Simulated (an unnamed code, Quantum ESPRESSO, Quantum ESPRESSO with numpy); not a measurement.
# Quantum ESPRESSO and the unnamed code on the carriers of ZrC (invented, zincblende type), part 3 of 4

Wanted: the same band-edge quantities of ZrC (invented, zincblende type) from two programs at one cell.

Quantum ESPRESSO 7.5 and the unnamed code; DFT PBE, scalar-relativistic, plane waves, PseudoDojo stringent norm-conserving pseudopotentials (the session's first sound run).

So far. Step 2 (Ground state, Quantum ESPRESSO): At this level the gap is 0.49 eV on the k-mesh of the self-consistent run, which can miss the band edges. Step 4 (Effective masses, Quantum ESPRESSO): The refined gap is 0.484 eV, 7 meV under the value on the ground-state mesh, which misses an extremum.

### Step 6. Deformation potentials, Quantum ESPRESSO

Levels of different cells share no zero. Differences between bands need none; single edges are taken against the potential at the nuclei and a deep semicore band.

This step gave:

```yaml
bulk_modulus: 146.5 GPa
conduction_volume_potential: 3.863 eV, from the deepest semicore band
valence_volume_potential: 3.208 eV, from the deepest semicore band
c11: 178.3 GPa
c12: 130.2 GPa
c44: 55 GPa
u_of_the_delta_valleys: -6.254 eV, Herring-Vogt Xi_u of that conduction valley
effective_acoustic_potentials: 3.86 eV, electrons, as the scattering model takes them: the volume part, with a shear part where a uniaxial potential or b and d were obtained; below cubic symmetry the r.m.s. over the strain directions that were run, each counted once
volume_deformation_potential_of_the_gap: 0.656 eV, dE_gap/dlnV
pressure_coefficient_of_the_gap: -4.5 meV/GPa
```

Central differences at +-0.01; hydro per unit volume strain; trig: xy = yz = xz; mean over a degenerate set; potential at the nuclei: smooth potential under a Gaussian of 0.2 Å, mean over atoms; neither reference gives absolute potentials. Deformation, by row:

```csv
strain,band,point,kx (Å⁻¹),ky (Å⁻¹),kz (Å⁻¹),"dE/d(strain), from the electrostatic potential at the nuclei (eV)",the same from the deepest semicore band (eV),lowest branch less the mean (eV),highest branch less the mean (eV)
hydro,conduction,"(0,-0.59,-0.41)",-1.234,-0.229,0.229,3.54,4.04,-,-
hydro,conduction,"(0.1,-0.56,-0.35)",-1.234,-0.374,0.138,3.364,3.863,-,-
hydro,conduction,Γ-X 0.84,1.031,0,0,3.201,3.701,-,-
hydro,valence,X,-1.234,0,0,2.708,3.208,0,0
zz,conduction,"(0,-0.59,-0.41)",-1.234,-0.229,0.229,4.635,5.132,-,-
zz,conduction,"(0,-0.59,-0.41)",-0.229,0.229,-1.234,1.337,1.834,-,-
zz,conduction,"(0.1,-0.56,-0.35)",-1.234,-0.374,0.138,3.054,3.551,-,-
zz,conduction,"(0.1,-0.56,-0.35)",-1.234,0.138,-0.374,6.028,6.525,-,-
zz,conduction,"(0.1,-0.56,-0.35)",-0.374,0.138,-1.234,1.004,1.501,-,-
zz,conduction,Γ-X 0.84,1.031,0,0,5.289,5.786,-,-
zz,conduction,Γ-X 0.84,0,0,1.031,-0.966,-0.469,-,-
zz,valence,X,-1.234,0,0,1.643,2.14,-1.959,1.959
zz,valence,X,0,0,-1.234,4.859,5.356,0,0
trig,conduction,"(0,-0.59,-0.41)",-1.234,-0.229,0.229,-0.298,-0.289,-,-
trig,conduction,"(0,-0.59,-0.41)",0.229,-1.234,0.229,-0.024,-0.015,-,-
trig,conduction,"(0.1,-0.56,-0.35)",-1.234,-0.374,0.138,-0.681,-0.672,-,-
trig,conduction,Γ-X 0.84,1.031,0,0,-0.134,-0.125,-,-
trig,valence,X,-1.234,0,0,0.084,0.093,-2.683,2.683
```

One per cent more volume, by uniform scaling, moves the gap of 0.48 eV by +7 meV.

### Step 7. Zone-centre phonons and dielectric response, Quantum ESPRESSO

Polar scattering is set by the two dielectric constants and the longitudinal optical modes, which linear response at the zone centre gives.

This step: DFT PBE, scalar-relativistic, plane waves, PseudoDojo stringent norm-conserving pseudopotentials (Quantum ESPRESSO 7.5).

File ph.in:

```
phonons
&inputph
   prefix = 'x'
   outdir = './tmp'
   fildyn = 'g.dyn'
   tr2_ph = 1.0d-16
   epsil = .true.
/
0.000000000 0.000000000 0.000000000
```

File scf.in:

```
&control
   calculation = 'scf'
   prefix = 'x'
   outdir = './tmp'
   pseudo_dir = './pseudo'
   tprnfor = .true.
   tstress = .true.
/
&system
   ibrav = 0
   nat = 2
   ntyp = 2
   ecutwfc = 82.0
   occupations = 'fixed'
   nbnd = 10
/
&electrons
   conv_thr = 1.0d-12
   mixing_beta = 0.7
   electron_maxstep = 100
/
ATOMIC_SPECIES
 Zr     91.2240  Zr.upf
 C      12.0110  C.upf
CELL_PARAMETERS angstrom
     0.000000000    2.545836114    2.545836114
     2.545836114    0.000000000    2.545836114
     2.545836114    2.545836114    0.000000000
ATOMIC_POSITIONS crystal
 Zr     0.000000000   0.000000000   0.000000000
 C      0.250000000   0.250000000   0.250000000
K_POINTS automatic
 10 10 10 0 0 0
```

On the command line:

```sh
$ OMP_NUM_THREADS=1 mpirun -n 4 ph.x -nk 4 -in ph.in > ph.out
```

The program printed:

```text
[banner, memory and clock lines left out]
Program PHONON v.7.5

     ./tmp/x.save/

     IMPORTANT: XC functional enforced from input :
     Exchange-correlation= PBE
                           (   1   4   3   4   0   0   0)
     Any further DFT definition will be discarded
     Please, verify this is what you really want

     G-vector sticks info

     Reading collected, re-writing distributed wavefunctions in ./tmp/

     Number and degeneracy of irreps per q-point
       N         xq(1)         xq(2)         xq(3)   N irreps
       1   0.000000000   0.000000000   0.000000000       2
        3   3

     Calculation of q =    0.0000000   0.0000000   0.0000000

     phonons

     bravais-lattice index     =            0
     lattice parameter (alat)  =       6.8037  a.u.
     unit-cell volume          =     222.6988 (a.u.)^3
     number of atoms/cell      =            2
     number of atomic types    =            2
     kinetic-energy cut-off    =      82.0000  Ry
     charge density cut-off    =     328.0000  Ry
     convergence threshold     =      1.0E-16
     beta                      =       0.7000
     number of iterations used =            4
     Exchange-correlation= PBE
                           (   1   4   3   4   0   0   0)

     celldm(1)=    6.80369  celldm(2)=    0.00000  celldm(3)=    0.00000
     celldm(4)=    0.00000  celldm(5)=    0.00000  celldm(6)=    0.00000

     crystal axes: (cart. coord. in units of alat)
               a(1) = (  0.0000  0.7071  0.7071 )
               a(2) = (  0.7071  0.0000  0.7071 )
               a(3) = (  0.7071  0.7071  0.0000 )

     reciprocal axes: (cart. coord. in units 2 pi/alat)
               b(1) = ( -0.7071  0.7071  0.7071 )
               b(2) = (  0.7071 -0.7071  0.7071 )
               b(3) = (  0.7071  0.7071 -0.7071 )

     Atoms inside the unit cell:

     Cartesian axes

     site n.  atom      mass           positions (alat units)
        1  Zr     91.2240   tau(    1) = (    0.00000    0.00000    0.00000  )
        2  C      12.0110   tau(    2) = (    0.35355    0.35355    0.35355  )

     Computing dynamical matrix for
                    q = (   0.0000000   0.0000000   0.0000000 )

     25 Sym.Ops. (with q -> -q+G )

     G cutoff =  384.5942  (  22227 G-vectors)     FFT grid: ( 40, 40, 40)
     number of k points=    47
                       cart. coord. in units 2pi/alat
        k(    1) = (   0.0000000   0.0000000   0.0000000), wk =   0.0020000
        k(    2) = (   0.0707107   0.0707107  -0.0707107), wk =   0.0160000
        k(    3) = (   0.1414214   0.1414214  -0.1414214), wk =   0.0160000
        k(    4) = (   0.2121320   0.2121320  -0.2121320), wk =   0.0160000
        k(    5) = (   0.2828427   0.2828427  -0.2828427), wk =   0.0160000
        k(    6) = (  -0.3535534  -0.3535534   0.3535534), wk =   0.0080000
        k(    7) = (   0.1414214  -0.0000000   0.0000000), wk =   0.0120000
        k(    8) = (   0.2121320   0.0707107  -0.0707107), wk =   0.0480000
        k(    9) = (   0.2828427   0.1414214  -0.1414214), wk =   0.0480000
        k(   10) = (   0.3535534   0.2121320  -0.2121320), wk =   0.0480000
        k(   11) = (  -0.2828427  -0.4242641   0.4242641), wk =   0.0480000
        k(   12) = (  -0.2121320  -0.3535534   0.3535534), wk =   0.0480000
        k(   13) = (  -0.1414214  -0.2828427   0.2828427), wk =   0.0480000
        k(   14) = (  -0.0707107  -0.2121320   0.2121320), wk =   0.0480000
        k(   15) = (   0.0000000  -0.1414214   0.1414214), wk =   0.0240000
        k(   16) = (   0.2828427  -0.0000000   0.0000000), wk =   0.0120000
[...]
k(   40) = (   0.0000000  -0.2828427   0.4242641), wk =   0.0480000
        k(   41) = (  -0.1414214  -0.5656854   0.7071068), wk =   0.0480000
        k(   42) = (  -0.0707107  -0.4949747   0.6363961), wk =   0.0960000
        k(   43) = (   0.0000000  -0.4242641   0.5656854), wk =   0.0480000
        k(   44) = (  -0.7071068   0.1414214   0.0000000), wk =   0.0240000
        k(   45) = (  -0.1414214  -0.4242641   0.7071068), wk =   0.0480000
        k(   46) = (  -0.0707107  -0.3535534   0.6363961), wk =   0.0480000
        k(   47) = (  -0.7071068   0.2828427   0.0000000), wk =   0.0240000

     PseudoPot. # 1 for Zr read from file:
     ./pseudo/Zr.upf
     Pseudo is Norm-conserving + core correction, Zval = 12.0
     Using radial grid of 1622 points,  6 beta functions with:
                l(1) =   0
                l(2) =   0
                l(3) =   1
                l(4) =   1
                l(5) =   2
                l(6) =   2

     PseudoPot. # 2 for C  read from file:
     ./pseudo/C.upf
     Pseudo is Norm-conserving + core correction, Zval =  4.0
     Using radial grid of 1248 points,  4 beta functions with:
                l(1) =   0
                l(2) =   0
                l(3) =   1
                l(4) =   1

     Mode symmetry, T_d (-43m)  point group:

     Electric field:
     Dielectric constant
     Born effective charges as d Force / d E

     Atomic displacements:
     There are    2 irreducible representations

     Representation     1      3 modes -  To be done

     Representation     2      3 modes -  To be done

     Alpha used in Ewald sum =   2.8000

     Electric Fields Calculation

      thresh= 1.000E-02 alpha_mix =  0.700 |ddv_scf|^2 =  3.972E-07

      thresh= 6.302E-05 alpha_mix =  0.700 |ddv_scf|^2 =  1.873E-08

      thresh= 1.369E-05 alpha_mix =  0.700 |ddv_scf|^2 =  3.434E-10

      thresh= 1.853E-06 alpha_mix =  0.700 |ddv_scf|^2 =  1.082E-11

      thresh= 3.289E-07 alpha_mix =  0.700 |ddv_scf|^2 =  5.273E-13

      thresh= 7.261E-08 alpha_mix =  0.700 |ddv_scf|^2 =  6.865E-15

      thresh= 8.285E-09 alpha_mix =  0.700 |ddv_scf|^2 =  2.373E-16

      thresh= 1.541E-09 alpha_mix =  0.700 |ddv_scf|^2 =  3.863E-18

     End of electric fields calculation

          Dielectric constant in cartesian axis

          (      25.460633716       0.000000000      -0.000000000 )
          (      -0.000000000      25.460633716       0.000000000 )
          (      -0.000000000      -0.000000000      25.460633716 )

          Effective charges (d Force / dE) in cartesian axis without acoustic sum rule applied (asr)

           atom    1  Zr    Mean Z*:        4.40776
      Ex  (        4.40776        0.00000        0.00000 )
      Ey  (        0.00000        4.40776        0.00000 )
      Ez  (        0.00000        0.00000        4.40776 )
           atom    2  C     Mean Z*:       -4.39694
      Ex  (       -4.39694        0.00000       -0.00000 )
      Ey  (        0.00000       -4.39694       -0.00000 )
      Ez  (        0.00000       -0.00000       -4.39694 )

          Effective charges Sum: Mean:        0.01083
              0.01083        0.00000        0.00000
              0.00000        0.01083        0.00000
              0.00000        0.00000        0.01083

          Effective charges (d Force / dE) in cartesian axis with asr applied:
           atom    1  Zr    Mean Z*:        4.40235
      E*x (        4.40235       -0.00000        0.00000 )
      E*y (       -0.00000        4.40235        0.00000 )
      E*z (       -0.00000        0.00000        4.40235 )
           atom    2  C     Mean Z*:       -4.40235
      E*x (       -4.40235        0.00000       -0.00000 )
      E*y (        0.00000       -4.40235       -0.00000 )
      E*z (        0.00000       -0.00000       -4.40235 )

     Representation #   1 modes #   1   2   3

     Self-consistent Calculation

      thresh= 1.000E-02 alpha_mix =  0.700 |ddv_scf|^2 =  1.867E-07

      thresh= 4.321E-05 alpha_mix =  0.700 |ddv_scf|^2 =  1.285E-08

      thresh= 1.134E-05 alpha_mix =  0.700 |ddv_scf|^2 =  1.224E-10

      thresh= 1.107E-06 alpha_mix =  0.700 |ddv_scf|^2 =  7.284E-12

      thresh= 2.699E-07 alpha_mix =  0.700 |ddv_scf|^2 =  4.097E-14

      thresh= 2.024E-08 alpha_mix =  0.700 |ddv_scf|^2 =  1.994E-16

      thresh= 1.412E-09 alpha_mix =  0.700 |ddv_scf|^2 =  6.270E-18

     End of self-consistent calculation

     Convergence has been achieved

     Representation #   2 modes #   4   5   6

     Self-consistent Calculation

      thresh= 1.000E-02 alpha_mix =  0.700 |ddv_scf|^2 =  1.163E-06

      thresh= 1.078E-04 alpha_mix =  0.700 |ddv_scf|^2 =  1.085E-07

      thresh= 3.294E-05 alpha_mix =  0.700 |ddv_scf|^2 =  8.252E-10

      thresh= 2.873E-06 alpha_mix =  0.700 |ddv_scf|^2 =  1.749E-11

      thresh= 4.182E-07 alpha_mix =  0.700 |ddv_scf|^2 =  3.855E-13

      thresh= 6.209E-08 alpha_mix =  0.700 |ddv_scf|^2 =  5.835E-15

      thresh= 7.639E-09 alpha_mix =  0.700 |ddv_scf|^2 =  3.066E-16

      thresh= 1.751E-09 alpha_mix =  0.700 |ddv_scf|^2 =  1.388E-18

     End of self-consistent calculation

     Convergence has been achieved

     Number of q in the star =    1
     List of q in the star:
          1   0.000000000   0.000000000   0.000000000

          Dielectric constant in cartesian axis

          (      25.460633716       0.000000000      -0.000000000 )
          (      -0.000000000      25.460633716       0.000000000 )
          (      -0.000000000      -0.000000000      25.460633716 )

          Effective charges (d Force / dE) in cartesian axis without acoustic sum rule applied (asr)

           atom    1  Zr    Mean Z*:        4.40776
      Ex  (        4.40776        0.00000        0.00000 )
      Ey  (        0.00000        4.40776        0.00000 )
      Ez  (        0.00000        0.00000        4.40776 )
           atom    2  C     Mean Z*:       -4.39694
      Ex  (       -4.39694        0.00000       -0.00000 )
      Ey  (        0.00000       -4.39694       -0.00000 )
      Ez  (        0.00000       -0.00000       -4.39694 )

          Effective charges Sum: Mean:        0.01083
              0.01083        0.00000        0.00000
              0.00000        0.01083        0.00000
              0.00000        0.00000        0.01083

          Effective charges (d Force / dE) in cartesian axis with asr applied:
           atom    1  Zr    Mean Z*:        4.40235
      E*x (        4.40235       -0.00000        0.00000 )
      E*y (       -0.00000        4.40235        0.00000 )
      E*z (       -0.00000        0.00000        4.40235 )
           atom    2  C     Mean Z*:       -4.40235
      E*x (       -4.40235        0.00000       -0.00000 )
      E*y (        0.00000       -4.40235       -0.00000 )
      E*z (        0.00000       -0.00000       -4.40235 )

     Diagonalizing the dynamical matrix

     q = (    0.000000000   0.000000000   0.000000000 )

 **************************************************************************
     freq (    1) =       0.028744 [THz] =       0.958809 [cm-1]
     freq (    2) =       0.028744 [THz] =       0.958809 [cm-1]
     freq (    3) =       0.028744 [THz] =       0.958809 [cm-1]
     freq (    4) =      15.418911 [THz] =     514.319514 [cm-1]
     freq (    5) =      15.418911 [THz] =     514.319514 [cm-1]
     freq (    6) =      15.418911 [THz] =     514.319514 [cm-1]
 **************************************************************************

     Mode symmetry, T_d (-43m)  point group:

     freq (   1-   3) =          1.0  [cm-1]   --> T_2  G_15 P_4   I+R
     freq (   4-   6) =        514.3  [cm-1]   --> T_2  G_15 P_4   I+R
```

Numbers from this step:

| Quantity | Value |
| --- | --- |
| Γ frequencies | 0.96, 0.96, 0.96, 514.3, 514.3, 514.3 cm⁻¹ (negative: imaginary), no sum rule, no LO-TO term |
| Γ symmetry | T_2 G_15 P_4 I+R, T_2 G_15 P_4 I+R, T_2 G_15 P_4 I+R, T_2 G_15 P_4 I+R, T_2 G_15 P_4 I+R, T_2 G_15 P_4 I+R |

ε∞:

```
25.46  0.00  0.00
 0.00 25.46  0.00
 0.00  0.00 25.46
```

Born charge (rows field, columns displacement), before the sum rule (e), principal values of the symmetric part by kind of site:

```csv
atom,atoms with these values,low,middle,high,mean
Zr1,1,4.41,4.41,4.41,4.41
C2,1,-4.40,-4.40,-4.40,-4.40
```

In full for Zr1:

```
4.41 0.00 0.00
0.00 4.41 0.00
0.00 0.00 4.41
```

Normalised displacements of the dynamical-matrix file; no sum rule. The modes at Γ (shares of kinetic energy by element, %):

```csv
mode,frequency (cm⁻¹),symmetry,Zr %,C %
1,1.0,T_2 G_15 P_4 I+R,88,12
2,1.0,T_2 G_15 P_4 I+R,88,12
3,1.0,T_2 G_15 P_4 I+R,88,12
4,514.3,T_2 G_15 P_4 I+R,12,88
5,514.3,T_2 G_15 P_4 I+R,12,88
6,514.3,T_2 G_15 P_4 I+R,12,88
```

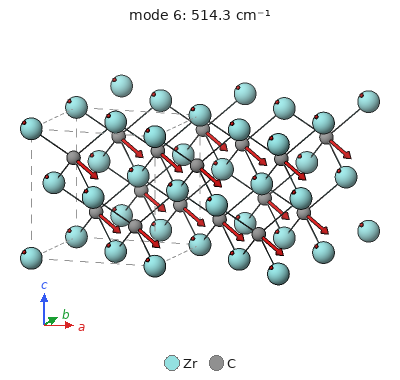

Displacement patterns of mode 6 at Γ; arrows are exaggerated. Bonds to atoms that aren't drawn are left out. 2×2×1 conventional cells are drawn. Some periodic images of atoms are drawn too.

### Step 8. Modes, infrared intensities and the static constant, Quantum ESPRESSO

The dynamical matrix is diagonalised with the sum rule, and the modes' dipoles give the ionic part of the static constant.

File dynmat.in:

```
&input
   fildyn = 'g.dyn'
   asr = 'simple'
   fileig = 'dynmat.eig'
   lperm = .true.
/
```

On the command line:

```sh
$ dynmat.x -in dynmat.in > dynmat.out
```

The program printed:

```text
[banner, memory and clock lines left out]
Program DYNMAT v.7.5

     Reading Dynamical Matrix from file g.dyn
     ...Force constants read
     ...epsilon and Z* read
     A direction for q was not specified:TO-LO splitting will be absent

     Polarizability (A^3 units)
     multiply by 0.109247 for Clausius-Mossotti correction
        64.236099   -0.000000   -0.000000
         0.000000   64.236099   -0.000000
        -0.000000    0.000000   64.236099

     IR activities are in (D/A)^2/amu units

# mode   [cm-1]    [THz]      IR
    1     -0.00   -0.0000    0.0000
    2      0.00    0.0000    0.0000
    3      0.00    0.0000    0.0000
    4    514.32   15.4189   42.1285
    5    514.32   15.4189   42.1285
    6    514.32   15.4189   42.1285

Electronic dielectric permittivity tensor (relative, adimensional)
        25.460634   -0.000000   -0.000000
         0.000000   25.460634   -0.000000
        -0.000000    0.000000   25.460634

 ... with zone-center polar mode contributions
        35.753683    0.000000   -0.000000
         0.000000   35.753683    0.000000
        -0.000000    0.000000   35.753683
```

This step gave:

```yaml
frequencies: 0, 0, 0, 514.3, 514.3, 514.3 cm⁻¹
```

Unit eigenvectors of the mass-weighted matrix after the sum rule; no LO-TO term. Modes at Γ, with each element's share of the kinetic energy:

```csv
mode,frequency (cm⁻¹),symmetry,Zr %,C %
1,0.0,T_2 G_15 P_4 I+R,88,12
2,0.0,T_2 G_15 P_4 I+R,88,12
3,0.0,T_2 G_15 P_4 I+R,88,12
4,514.3,T_2 G_15 P_4 I+R,12,88
5,514.3,T_2 G_15 P_4 I+R,12,88
6,514.3,T_2 G_15 P_4 I+R,12,88
```

Each mode apart, no LO-TO term. Lines of the infrared spectrum (strongest = 100):

```csv
position (cm⁻¹),lines merged,label,"IR intensity, relative"
514,3,T_2 G_15 P_4 I+R,100
```

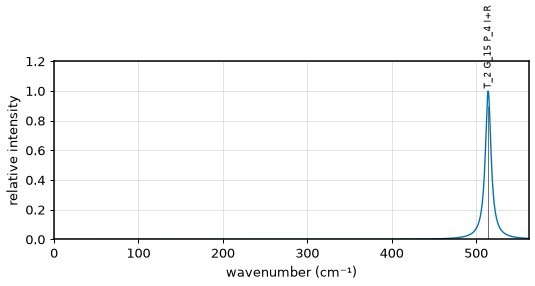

The infrared spectrum, broadened with Lorentzians of width 8 cm⁻¹; bars mark the lines.

ε₀ (ions relaxed, fixed cell):

```
35.75  0.00  0.00
 0.00 35.75  0.00
 0.00  0.00 35.75
```

(Continued in part 4 of 4.)

[Launcher and loader lines and one remark on files are left out of these logs.]

[Logs are printed without paths, hosts, clocks, repeated set-up lines and the standing remarks that a program may print on its own settings, such as how far it seeks lower states.]

[Hosts, paths, dates, database ids (printed as entryN), source tags and the programs' standing remarks are cut or masked in the printed files.]
